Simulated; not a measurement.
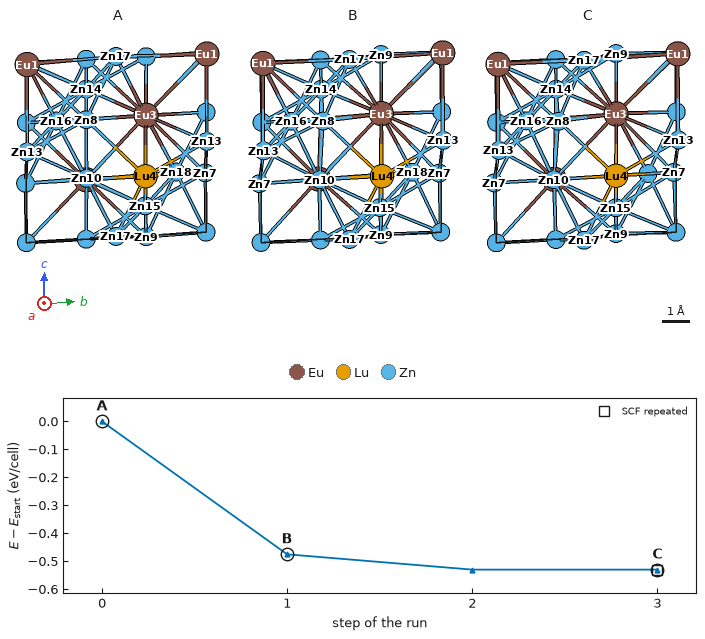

Frames of a relaxation of a defect cell of composition Eu3LuZn14, marked on the history of the run. Style: ball-and-stick. Shown: the cell of the calculation, along the a axis.

Atoms near the defect were shaken at random by about 0.03 Å in each direction, so part of the fall in energy undoes that.

Level of theory: DFT r2SCAN, scalar-relativistic, plane waves, PAW. Settings: plane-wave cutoff 500 eV; k-point mesh 3 × 3 × 3; occupations gaussian; smearing width 0.05 eV; collinear spin; atoms relaxed in a fixed cell; force threshold 0.03 eV/Å; at most 40 steps.

What happens along the run?

Over 2 accepted moves (3 points after the start) the energy falls by 0.530 eV per cell of the calculation. The largest force component goes from 1.3 to 0.021 eV/Å. 1 step only repeated the SCF at the same geometry. A Zn atom moves most: 0.17 Å roughly along [−1 −2 −3]. By element the largest moves are Zn 0.17 Å, Eu 0.09 Å, Lu 0.03 Å. The cell doesn't change. Among the contacts that change: Lu–Zn 2.541 → 2.732 Å, Eu–Zn 3.364 → 3.529 Å, Lu–Zn 2.584 → 2.732 Å, Lu–Zn 3.145 → 3.000 Å. From step 0 to 1: a Zn atom moves most (0.14 Å), energy −0.475 eV per cell of the calculation. From step 1 to 3: a Zn atom moves most (0.05 Å), energy −54.7 meV per cell of the calculation.

Limits of the set-up: the periodic images lie only 6.8 Å apart, so the values are limited by the cell's size; 4f states are treated without a Hubbard U.

The r2SCAN relaxation behind this (18 atoms in its input) took 12 min of wall time on 8 threads of Arm Neoverse N1, with a peak memory of 4.1 GiB. The command was `dft run input.yaml --threads 8 --pin off --max-ram 14336MiB --backend cpu --events-out ev --progress --plain --runs-dir out`. The host was shared, so the time is rough. The program was a development build.
